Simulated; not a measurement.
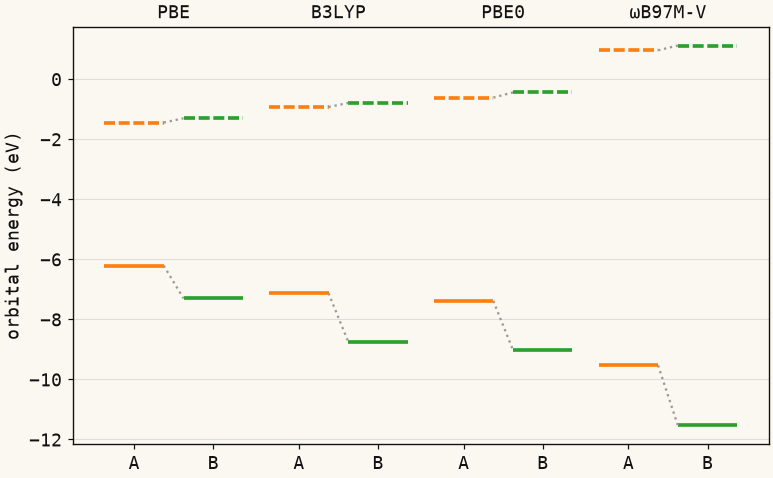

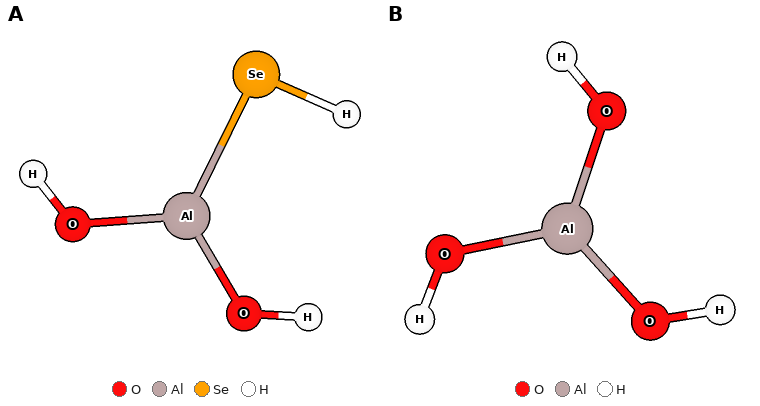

One change: A, AlH₃SeO₂ (SMILES [OH][Al]([OH])[SeH]), becomes B, AlH₃O₃ (SMILES [OH][Al]([OH])[OH]). SeH on Al is replaced by OH. HOMO (solid) and LUMO (dashed) computed in def2-TZVPP at PBE0-D4/def2-TZVP geometries, both minima by their frequencies, gas phase. Empty levels above zero depend strongly on the basis.

### What does the change do to HOMO and LUMO?

PBE: the HOMO falls by 1.09 eV, the LUMO rises by 0.14 eV, and the separation goes from 4.77 to 6.00 eV. B3LYP: the HOMO falls by 1.62 eV, the LUMO rises by 0.13 eV, and the separation goes from 6.20 to 7.96 eV. PBE0: the HOMO falls by 1.64 eV, the LUMO rises by 0.17 eV, and the separation goes from 6.77 to 8.59 eV. ωB97M-V: the HOMO falls by 2.00 eV, the LUMO rises by 0.16 eV, and the separation goes from 10.49 to 12.65 eV.

### Do the functionals agree on the effect?

They agree on the direction for both levels; the HOMO shift lies between −2.00 and −1.09 eV and the LUMO shift between 0.13 and 0.17 eV, while the separations themselves differ by up to 6.7 eV between functionals.
